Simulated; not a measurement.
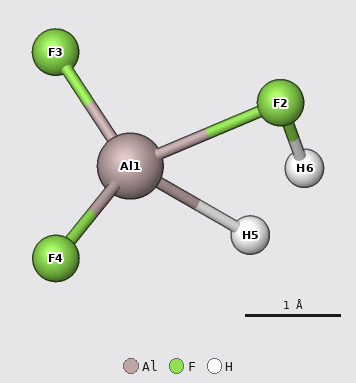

**Figure 1.** The structure as given in the input (ball-and-stick view, seen at a tilt; atoms are numbered from 1 in the order of the input). Sticks mark near contacts.

**AlH2F3: molecular dynamics (part 1 of 3)**

The run: molecular dynamics of AlH2F3. Method and program: RKS PBE0-D4/def2-SVP.

It belongs to a series of runs on one base structure; here: dynamics from the highest image of the converged band. Figures and captions count atoms from 1; the log counts them from 0 in places.

### What the program printed
```
Engine: dft, x86_64-unknown-linux-gnu
Functional definition: PBE0
  parameter a = 0.25
  parameter kappa = 0.804
  parameter beta = 0.06672455060314922
  exchange = (1 - a)*pbe_x(kappa = kappa, mu = beta*pi^2/3) + a*exact_x
  correlation = pbe_c(beta = beta)
689 factors; integrals over basis functions are off by at most 3.8e-4 eV
mean field evaluation 1: about -14760.7359 eV, gradient 5.0e1 eV
mean field evaluation 2: about -14755.3857 eV, gradient 7.9e1 eV
mean field evaluation 4: about -14764.6155 eV, gradient 1.7e0 eV
mean field evaluation 8: about -14764.6399 eV, gradient 2.2e-2 eV
mean field -14764.63988170 eV, -542.5905078202 hartree, gradient 5.6e-6 eV, S^2 0.000000; 0 other end points of the search recorded, 0 dependent functions left out
the calculation of the forces begins
reference -14764.63991088 eV, -542.5905088925 hartree; 21, 21 occupied and 49, 49 virtual orbitals, 689 factors
md step     0: t =     0.00 fs  T =   300.0 K  F+E_penalty+E_count = -14764.69998138 eV  E_kin = 0.155112 eV  conserved = -14764.54486938 eV  (24 SCF iters)
these checks for a lower state are left out or cut short: starts, cluster_reference, orbital_swaps, neighbouring_geometries, increment
689 factors; integrals over basis functions are off by at most 3.7e-4 eV
mean field evaluation 16: about -14764.6187 eV, gradient 4.5e-1 eV
mean field -14764.63938737 eV, -542.5904896538 hartree, gradient 8.6e-6 eV, S^2 0.000000; 0 other end points of the search recorded, 0 dependent functions left out
the calculation of the forces begins
reference -14764.63941655 eV, -542.5904907262 hartree; 21, 21 occupied and 49, 49 virtual orbitals, 689 factors
md step     1: t =     0.50 fs  T =   299.1 K  F+E_penalty+E_count = -14764.69951915 eV  E_kin = 0.154649 eV  conserved = -14764.54487007 eV  (28 SCF iters)
[... from here on the SCF iterations and repeated set-up lines of each step are left out, up to the last step ...]
md step     2: t =     1.00 fs  T =   296.3 K  F+E_penalty+E_count = -14764.69804531 eV  E_kin = 0.153177 eV  conserved = -14764.54486814 eV  (22 SCF iters)
md step     3: t =     1.50 fs  T =   291.5 K  F+E_penalty+E_count = -14764.69559797 eV  E_kin = 0.150734 eV  conserved = -14764.54486360 eV  (22 SCF iters)
md step     4: t =     2.00 fs  T =   285.1 K  F+E_penalty+E_count = -14764.69225682 eV  E_kin = 0.147400 eV  conserved = -14764.54485661 eV  (21 SCF iters)
md step     5: t =     2.50 fs  T =   277.1 K  F+E_penalty+E_count = -14764.68814027 eV  E_kin = 0.143293 eV  conserved = -14764.54484750 eV  (22 SCF iters)
md step     6: t =     3.00 fs  T =   268.0 K  F+E_penalty+E_count = -14764.68339994 eV  E_kin = 0.138563 eV  conserved = -14764.54483675 eV  (23 SCF iters)
md step     7: t =     3.50 fs  T =   258.0 K  F+E_penalty+E_count = -14764.67821281 eV  E_kin = 0.133388 eV  conserved = -14764.54482495 eV  (22 SCF iters)
md step     8: t =     4.00 fs  T =   247.5 K  F+E_penalty+E_count = -14764.67277166 eV  E_kin = 0.127959 eV  conserved = -14764.54481275 eV  (22 SCF iters)
md step     9: t =     4.50 fs  T =   236.9 K  F+E_penalty+E_count = -14764.66727449 eV  E_kin = 0.122474 eV  conserved = -14764.54480085 eV  (22 SCF iters)
md step    10: t =     5.00 fs  T =   226.5 K  F+E_penalty+E_count = -14764.66191362 eV  E_kin = 0.117124 eV  conserved = -14764.54478980 eV  (23 SCF iters)
md step    11: t =     5.50 fs  T =   216.8 K  F+E_penalty+E_count = -14764.65686580 eV  E_kin = 0.112086 eV  conserved = -14764.54478028 eV  (23 SCF iters)
md step    12: t =     6.00 fs  T =   207.9 K  F+E_penalty+E_count = -14764.65228328 eV  E_kin = 0.107511 eV  conserved = -14764.54477264 eV  (23 SCF iters)
md step    13: t =     6.50 fs  T =   200.2 K  F+E_penalty+E_count = -14764.64828755 eV  E_kin = 0.103520 eV  conserved = -14764.54476711 eV  (22 SCF iters)
md step    14: t =     7.00 fs  T =   193.8 K  F+E_penalty+E_count = -14764.64496554 eV  E_kin = 0.100202 eV  conserved = -14764.54476378 eV  (21 SCF iters)
md step    15: t =     7.50 fs  T =   188.8 K  F+E_penalty+E_count = -14764.64236865 eV  E_kin = 0.097606 eV  conserved = -14764.54476253 eV  (22 SCF iters)
md step    16: t =     8.00 fs  T =   185.2 K  F+E_penalty+E_count = -14764.64051459 eV  E_kin = 0.095751 eV  conserved = -14764.54476310 eV  (22 SCF iters)
md step    17: t =     8.50 fs  T =   183.0 K  F+E_penalty+E_count = -14764.63939157 eV  E_kin = 0.094626 eV  conserved = -14764.54476513 eV  (21 SCF iters)
md step    18: t =     9.00 fs  T =   182.2 K  F+E_penalty+E_count = -14764.63896422 eV  E_kin = 0.094196 eV  conserved = -14764.54476818 eV  (21 SCF iters)
md step    19: t =     9.50 fs  T =   182.6 K  F+E_penalty+E_count = -14764.63918069 eV  E_kin = 0.094409 eV  conserved = -14764.54477178 eV  (22 SCF iters)
md step    20: t =    10.00 fs  T =   184.1 K  F+E_penalty+E_count = -14764.63997999 eV  E_kin = 0.095204 eV  conserved = -14764.54477550 eV  (22 SCF iters)
md step    21: t =    10.50 fs  T =   186.7 K  F+E_penalty+E_count = -14764.64129900 eV  E_kin = 0.096520 eV  conserved = -14764.54477896 eV  (23 SCF iters)
md step    22: t =    11.00 fs  T =   190.1 K  F+E_penalty+E_count = -14764.64307904 eV  E_kin = 0.098297 eV  conserved = -14764.54478218 eV  (22 SCF iters)
md step    23: t =    11.50 fs  T =   194.3 K  F+E_penalty+E_count = -14764.64526951 eV  E_kin = 0.100485 eV  conserved = -14764.54478424 eV  (22 SCF iters)
md step    24: t =    12.00 fs  T =   199.3 K  F+E_penalty+E_count = -14764.64783381 eV  E_kin = 0.103048 eV  conserved = -14764.54478533 eV  (22 SCF iters)
md step    25: t =    12.50 fs  T =   204.9 K  F+E_penalty+E_count = -14764.65075028 eV  E_kin = 0.105965 eV  conserved = -14764.54478535 eV  (28 SCF iters)
md step    26: t =    13.00 fs  T =   211.3 K  F+E_penalty+E_count = -14764.65401410 eV  E_kin = 0.109230 eV  conserved = -14764.54478435 eV  (29 SCF iters)
md step    27: t =    13.50 fs  T =   218.3 K  F+E_penalty+E_count = -14764.65763747 eV  E_kin = 0.112855 eV  conserved = -14764.54478225 eV  (29 SCF iters)
md step    28: t =    14.00 fs  T =   226.0 K  F+E_penalty+E_count = -14764.66164962 eV  E_kin = 0.116870 eV  conserved = -14764.54477918 eV  (29 SCF iters)
md step    29: t =    14.50 fs  T =   234.6 K  F+E_penalty+E_count = -14764.66609554 eV  E_kin = 0.121320 eV  conserved = -14764.54477531 eV  (29 SCF iters)
md step    30: t =    15.00 fs  T =   244.2 K  F+E_penalty+E_count = -14764.67103396 eV  E_kin = 0.126263 eV  conserved = -14764.54477093 eV  (28 SCF iters)
md step    31: t =    15.50 fs  T =   254.8 K  F+E_penalty+E_count = -14764.67653406 eV  E_kin = 0.131768 eV  conserved = -14764.54476654 eV  (29 SCF iters)
md step    32: t =    16.00 fs  T =   266.7 K  F+E_penalty+E_count = -14764.68266972 eV  E_kin = 0.137907 eV  conserved = -14764.54476268 eV  (28 SCF iters)
md step    33: t =    16.50 fs  T =   280.0 K  F+E_penalty+E_count = -14764.68951167 eV  E_kin = 0.144751 eV  conserved = -14764.54476037 eV  (28 SCF iters)
md step    34: t =    17.00 fs  T =   294.7 K  F+E_penalty+E_count = -14764.69711555 eV  E_kin = 0.152355 eV  conserved = -14764.54476088 eV  (27 SCF iters)
md step    35: t =    17.50 fs  T =   310.9 K  F+E_penalty+E_count = -14764.70550718 eV  E_kin = 0.160742 eV  conserved = -14764.54476559 eV  (29 SCF iters)
md step    36: t =    18.00 fs  T =   328.6 K  F+E_penalty+E_count = -14764.71466649 eV  E_kin = 0.169891 eV  conserved = -14764.54477561 eV  (28 SCF iters)
md step    37: t =    18.50 fs  T =   347.6 K  F+E_penalty+E_count = -14764.72451621 eV  E_kin = 0.179724 eV  conserved = -14764.54479185 eV  (28 SCF iters)
md step    38: t =    19.00 fs  T =   367.7 K  F+E_penalty+E_count = -14764.73492201 eV  E_kin = 0.190109 eV  conserved = -14764.54481270 eV  (25 SCF iters)
md step    39: t =    19.50 fs  T =   388.5 K  F+E_penalty+E_count = -14764.74572526 eV  E_kin = 0.200892 eV  conserved = -14764.54483301 eV  (28 SCF iters)
md step    40: t =    20.00 fs  T =   410.0 K  F+E_penalty+E_count = -14764.75682836 eV  E_kin = 0.211986 eV  conserved = -14764.54484282 eV  (27 SCF iters)
md step    41: t =    20.50 fs  T =   432.3 K  F+E_penalty+E_count = -14764.76834315 eV  E_kin = 0.223514 eV  conserved = -14764.54482924 eV  (27 SCF iters)
md step    42: t =    21.00 fs  T =   456.4 K  F+E_penalty+E_count = -14764.78076954 eV  E_kin = 0.235987 eV  conserved = -14764.54478259 eV  (28 SCF iters)
md step    43: t =    21.50 fs  T =   484.3 K  F+E_penalty+E_count = -14764.79510817 eV  E_kin = 0.250402 eV  conserved = -14764.54470627 eV  (28 SCF iters)
md step    44: t =    22.00 fs  T =   518.6 K  F+E_penalty+E_count = -14764.81276440 eV  E_kin = 0.268140 eV  conserved = -14764.54462474 eV  (27 SCF iters, 3 dispersion substeps)
md step    45: t =    22.50 fs  T =   562.0 K  F+E_penalty+E_count = -14764.83514009 eV  E_kin = 0.290561 eV  conserved = -14764.54457959 eV  (27 SCF iters, 3 dispersion substeps)
md step    46: t =    23.00 fs  T =   615.8 K  F+E_penalty+E_count = -14764.86299507 eV  E_kin = 0.318387 eV  conserved = -14764.54460762 eV  (28 SCF iters, 3 dispersion substeps)
md step    47: t =    23.50 fs  T =   679.2 K  F+E_penalty+E_count = -14764.89590813 eV  E_kin = 0.351195 eV  conserved = -14764.54471346 eV  (27 SCF iters, 3 dispersion substeps)
md step    48: t =    24.00 fs  T =   749.2 K  F+E_penalty+E_count = -14764.93223352 eV  E_kin = 0.387374 eV  conserved = -14764.54485986 eV  (27 SCF iters, 3 dispersion substeps)
md step    49: t =    24.50 fs  T =   821.4 K  F+E_penalty+E_count = -14764.96968178 eV  E_kin = 0.424694 eV  conserved = -14764.54498784 eV  (27 SCF iters, 3 dispersion substeps)
md step    50: t =    25.00 fs  T =   892.0 K  F+E_penalty+E_count = -14765.00622887 eV  E_kin = 0.461179 eV  conserved = -14764.54505004 eV  (27 SCF iters, 3 dispersion substeps)
md step    51: t =    25.50 fs  T =   959.0 K  F+E_penalty+E_count = -14765.04085689 eV  E_kin = 0.495824 eV  conserved = -14764.54503298 eV  (26 SCF iters, 3 dispersion substeps)
md step    52: t =    26.00 fs  T =  1022.8 K  F+E_penalty+E_count = -14765.07378390 eV  E_kin = 0.528826 eV  conserved = -14764.54495749 eV  (28 SCF iters, 3 dispersion substeps)
md step    53: t =    26.50 fs  T =  1085.6 K  F+E_penalty+E_count = -14765.10615613 eV  E_kin = 0.561290 eV  conserved = -14764.54486619 eV  (27 SCF iters, 3 dispersion substeps)
md step    54: t =    27.00 fs  T =  1150.0 K  F+E_penalty+E_count = -14765.13939210 eV  E_kin = 0.594585 eV  conserved = -14764.54480672 eV  (27 SCF iters, 3 dispersion substeps)
md step    55: t =    27.50 fs  T =  1217.7 K  F+E_penalty+E_count = -14765.17443336 eV  E_kin = 0.629613 eV  conserved = -14764.54481989 eV  (27 SCF iters, 3 dispersion substeps)
md step    56: t =    28.00 fs  T =  1288.5 K  F+E_penalty+E_count = -14765.21112041 eV  E_kin = 0.666195 eV  conserved = -14764.54492524 eV  (27 SCF iters, 3 dispersion substeps)
md step    57: t =    28.50 fs  T =  1359.3 K  F+E_penalty+E_count = -14765.24790484 eV  E_kin = 0.702795 eV  conserved = -14764.54510983 eV  (23 SCF iters, 3 dispersion substeps)
md step    58: t =    29.00 fs  T =  1425.0 K  F+E_penalty+E_count = -14765.28209577 eV  E_kin = 0.736781 eV  conserved = -14764.54531501 eV  (27 SCF iters, 3 dispersion substeps)
md step    59: t =    29.50 fs  T =  1480.3 K  F+E_penalty+E_count = -14765.31079916 eV  E_kin = 0.765356 eV  conserved = -14764.54544295 eV  (27 SCF iters, 3 dispersion substeps)
md step    60: t =    30.00 fs  T =  1522.1 K  F+E_penalty+E_count = -14765.33240719 eV  E_kin = 0.787005 eV  conserved = -14764.54540230 eV  (27 SCF iters, 3 dispersion substeps)
md step    61: t =    30.50 fs  T =  1552.5 K  F+E_penalty+E_count = -14765.34789799 eV  E_kin = 0.802706 eV  conserved = -14764.54519176 eV  (27 SCF iters, 3 dispersion substeps)
md step    62: t =    31.00 fs  T =  1577.8 K  F+E_penalty+E_count = -14765.36071714 eV  E_kin = 0.815766 eV  conserved = -14764.54495141 eV  (27 SCF iters, 3 dispersion substeps)
md step    63: t =    31.50 fs  T =  1604.7 K  F+E_penalty+E_count = -14765.37459363 eV  E_kin = 0.829711 eV  conserved = -14764.54488244 eV  (27 SCF iters, 3 dispersion substeps)
md step    64: t =    32.00 fs  T =  1635.3 K  F+E_penalty+E_count = -14765.39056668 eV  E_kin = 0.845508 eV  conserved = -14764.54505826 eV  (27 SCF iters, 3 dispersion substeps)
md step    65: t =    32.50 fs  T =  1664.4 K  F+E_penalty+E_count = -14765.40591127 eV  E_kin = 0.860567 eV  conserved = -14764.54534394 eV  (27 SCF iters, 3 dispersion substeps)
md step    66: t =    33.00 fs  T =  1683.9 K  F+E_penalty+E_count = -14765.41615277 eV  E_kin = 0.870627 eV  conserved = -14764.54552548 eV  (26 SCF iters, 3 dispersion substeps)
md step    67: t =    33.50 fs  T =  1688.2 K  F+E_penalty+E_count = -14765.41833423 eV  E_kin = 0.872842 eV  conserved = -14764.54549224 eV  (27 SCF iters, 3 dispersion substeps)
md step    68: t =    34.00 fs  T =  1677.9 K  F+E_penalty+E_count = -14765.41281534 eV  E_kin = 0.867532 eV  conserved = -14764.54528376 eV  (28 SCF iters, 3 dispersion substeps)
md step    69: t =    34.50 fs  T =  1658.9 K  F+E_penalty+E_count = -14765.40274645 eV  E_kin = 0.857727 eV  conserved = -14764.54501896 eV  (28 SCF iters, 3 dispersion substeps)
md step    70: t =    35.00 fs  T =  1639.0 K  F+E_penalty+E_count = -14765.39221771 eV  E_kin = 0.847405 eV  conserved = -14764.54481259 eV  (28 SCF iters, 3 dispersion substeps)
md step    71: t =    35.50 fs  T =  1624.0 K  F+E_penalty+E_count = -14765.38442886 eV  E_kin = 0.839695 eV  conserved = -14764.54473357 eV  (27 SCF iters, 3 dispersion substeps)
md step    72: t =    36.00 fs  T =  1616.5 K  F+E_penalty+E_count = -14765.38060398 eV  E_kin = 0.835805 eV  conserved = -14764.54479884 eV  (28 SCF iters, 3 dispersion substeps)
md step    73: t =    36.50 fs  T =  1614.5 K  F+E_penalty+E_count = -14765.37973702 eV  E_kin = 0.834764 eV  conserved = -14764.54497266 eV  (27 SCF iters, 3 dispersion substeps)
md step    74: t =    37.00 fs  T =  1613.0 K  F+E_penalty+E_count = -14765.37915381 eV  E_kin = 0.833992 eV  conserved = -14764.54516186 eV  (24 SCF iters, 3 dispersion substeps)
md step    75: t =    37.50 fs  T =  1606.7 K  F+E_penalty+E_count = -14765.37598048 eV  E_kin = 0.830746 eV  conserved = -14764.54523434 eV  (27 SCF iters, 3 dispersion substeps)
md step    76: t =    38.00 fs  T =  1593.9 K  F+E_penalty+E_count = -14765.36918835 eV  E_kin = 0.824097 eV  conserved = -14764.54509166 eV  (28 SCF iters, 3 dispersion substeps)
md step    77: t =    38.50 fs  T =  1578.7 K  F+E_penalty+E_count = -14765.36102115 eV  E_kin = 0.816245 eV  conserved = -14764.54477641 eV  (26 SCF iters, 3 dispersion substeps)
md step    78: t =    39.00 fs  T =  1570.0 K  F+E_penalty+E_count = -14765.35624412 eV  E_kin = 0.811745 eV  conserved = -14764.54449951 eV  (27 SCF iters, 3 dispersion substeps)
md step    79: t =    39.50 fs  T =  1575.3 K  F+E_penalty+E_count = -14765.35896157 eV  E_kin = 0.814476 eV  conserved = -14764.54448552 eV  (27 SCF iters, 3 dispersion substeps)
md step    80: t =    40.00 fs  T =  1594.9 K  F+E_penalty+E_count = -14765.36934982 eV  E_kin = 0.824602 eV  conserved = -14764.54474804 eV  (27 SCF iters, 3 dispersion substeps)
md step    81: t =    40.50 fs  T =  1621.5 K  F+E_penalty+E_count = -14765.38346811 eV  E_kin = 0.838395 eV  conserved = -14764.54507319 eV  (27 SCF iters, 3 dispersion substeps)
md step    82: t =    41.00 fs  T =  1646.2 K  F+E_penalty+E_count = -14765.39637281 eV  E_kin = 0.851138 eV  conserved = -14764.54523478 eV  (27 SCF iters, 3 dispersion substeps)
md step    83: t =    41.50 fs  T =  1664.0 K  F+E_penalty+E_count = -14765.40551599 eV  E_kin = 0.860347 eV  conserved = -14764.54516886 eV  (27 SCF iters, 3 dispersion substeps)
md step    84: t =    42.00 fs  T =  1676.5 K  F+E_penalty+E_count = -14765.41180838 eV  E_kin = 0.866843 eV  conserved = -14764.54496577 eV  (27 SCF iters, 3 dispersion substeps)
md step    85: t =    42.50 fs  T =  1689.5 K  F+E_penalty+E_count = -14765.41832321 eV  E_kin = 0.873560 eV  conserved = -14764.54476344 eV  (27 SCF iters, 3 dispersion substeps)
md step    86: t =    43.00 fs  T =  1708.8 K  F+E_penalty+E_count = -14765.42816424 eV  E_kin = 0.883497 eV  conserved = -14764.54466766 eV  (27 SCF iters, 3 dispersion substeps)
md step    87: t =    43.50 fs  T =  1736.9 K  F+E_penalty+E_count = -14765.44279437 eV  E_kin = 0.898069 eV  conserved = -14764.54472542 eV  (27 SCF iters, 3 dispersion substeps)
md step    88: t =    44.00 fs  T =  1772.3 K  F+E_penalty+E_count = -14765.46129033 eV  E_kin = 0.916366 eV  conserved = -14764.54492460 eV  (27 SCF iters, 3 dispersion substeps)
md step    89: t =    44.50 fs  T =  1809.0 K  F+E_penalty+E_count = -14765.48053259 eV  E_kin = 0.935341 eV  conserved = -14764.54519137 eV  (27 SCF iters, 3 dispersion substeps)
md step    90: t =    45.00 fs  T =  1839.3 K  F+E_penalty+E_count = -14765.49638191 eV  E_kin = 0.950987 eV  conserved = -14764.54539503 eV  (27 SCF iters, 3 dispersion substeps)
md step    91: t =    45.50 fs  T =  1857.4 K  F+E_penalty+E_count = -14765.50574106 eV  E_kin = 0.960344 eV  conserved = -14764.54539753 eV  (27 SCF iters, 3 dispersion substeps)
md step    92: t =    46.00 fs  T =  1863.5 K  F+E_penalty+E_count = -14765.50864447 eV  E_kin = 0.963486 eV  conserved = -14764.54515858 eV  (24 SCF iters, 3 dispersion substeps)
md step    93: t =    46.50 fs  T =  1864.3 K  F+E_penalty+E_count = -14765.50873944 eV  E_kin = 0.963910 eV  conserved = -14764.54482908 eV  (27 SCF iters, 3 dispersion substeps)
md step    94: t =    47.00 fs  T =  1868.9 K  F+E_penalty+E_count = -14765.51094768 eV  E_kin = 0.966274 eV  conserved = -14764.54467383 eV  (26 SCF iters, 3 dispersion substeps)
md step    95: t =    47.50 fs  T =  1881.3 K  F+E_penalty+E_count = -14765.51755522 eV  E_kin = 0.972726 eV  conserved = -14764.54482917 eV  (27 SCF iters, 3 dispersion substeps)
md step    96: t =    48.00 fs  T =  1897.5 K  F+E_penalty+E_count = -14765.52623970 eV  E_kin = 0.981083 eV  conserved = -14764.54515692 eV  (27 SCF iters, 3 dispersion substeps)
md step    97: t =    48.50 fs  T =  1908.3 K  F+E_penalty+E_count = -14765.53207112 eV  E_kin = 0.986679 eV  conserved = -14764.54539189 eV  (27 SCF iters, 3 dispersion substeps)
md step    98: t =    49.00 fs  T =  1907.1 K  F+E_penalty+E_count = -14765.53142412 eV  E_kin = 0.986038 eV  conserved = -14764.54538573 eV  (27 SCF iters, 3 dispersion substeps)
md step    99: t =    49.50 fs  T =  1893.7 K  F+E_penalty+E_count = -14765.52428509 eV  E_kin = 0.979104 eV  conserved = -14764.54518099 eV  (28 SCF iters, 3 dispersion substeps)
md step   100: t =    50.00 fs  T =  1873.8 K  F+E_penalty+E_count = -14765.51373107 eV  E_kin = 0.968812 eV  conserved = -14764.54491878 eV  (27 SCF iters, 3 dispersion substeps)
md step   101: t =    50.50 fs  T =  1854.9 K  F+E_penalty+E_count = -14765.50379745 eV  E_kin = 0.959065 eV  conserved = -14764.54473280 eV  (28 SCF iters, 3 dispersion substeps)
md step   102: t =    51.00 fs  T =  1842.6 K  F+E_penalty+E_count = -14765.49737331 eV  E_kin = 0.952674 eV  conserved = -14764.54469935 eV  (27 SCF iters, 3 dispersion substeps)
md step   103: t =    51.50 fs  T =  1837.7 K  F+E_penalty+E_count = -14765.49498261 eV  E_kin = 0.950153 eV  conserved = -14764.54482960 eV  (27 SCF iters, 3 dispersion substeps)
md step   104: t =    52.00 fs  T =  1836.5 K  F+E_penalty+E_count = -14765.49460505 eV  E_kin = 0.949536 eV  conserved = -14764.54506913 eV  (28 SCF iters, 3 dispersion substeps)
md step   105: t =    52.50 fs  T =  1832.1 K  F+E_penalty+E_count = -14765.49255002 eV  E_kin = 0.947252 eV  conserved = -14764.54529834 eV  (27 SCF iters, 3 dispersion substeps)
md step   106: t =    53.00 fs  T =  1818.0 K  F+E_penalty+E_count = -14765.48535622 eV  E_kin = 0.939990 eV  conserved = -14764.54536616 eV  (28 SCF iters, 3 dispersion substeps)
md step   107: t =    53.50 fs  T =  1792.8 K  F+E_penalty+E_count = -14765.47211352 eV  E_kin = 0.926930 eV  conserved = -14764.54518357 eV  (27 SCF iters, 3 dispersion substeps)
md step   108: t =    54.00 fs  T =  1761.7 K  F+E_penalty+E_count = -14765.45570264 eV  E_kin = 0.910861 eV  conserved = -14764.54484127 eV  (27 SCF iters, 3 dispersion substeps)
md step   109: t =    54.50 fs  T =  1734.3 K  F+E_penalty+E_count = -14765.44131849 eV  E_kin = 0.896721 eV  conserved = -14764.54459754 eV  (27 SCF iters, 3 dispersion substeps)
md step   110: t =    55.00 fs  T =  1717.4 K  F+E_penalty+E_count = -14765.43260453 eV  E_kin = 0.887942 eV  conserved = -14764.54466297 eV  (24 SCF iters, 3 dispersion substeps)
```

Time and hardware: the PBE0-D4/def2-SVP dynamics run behind this (6 atoms in its input) took 2.1 min (wall time) on one thread of AMD EPYC 9R45 (Zen 5), with a peak memory of 0.14 GiB. The command was `dft run input.yaml --threads 1 --pin off --max-ram 2048MiB --backend cpu --events-out ev --progress --plain --runs-dir out`. The host was shared, so the time is rough. The program was a development build.
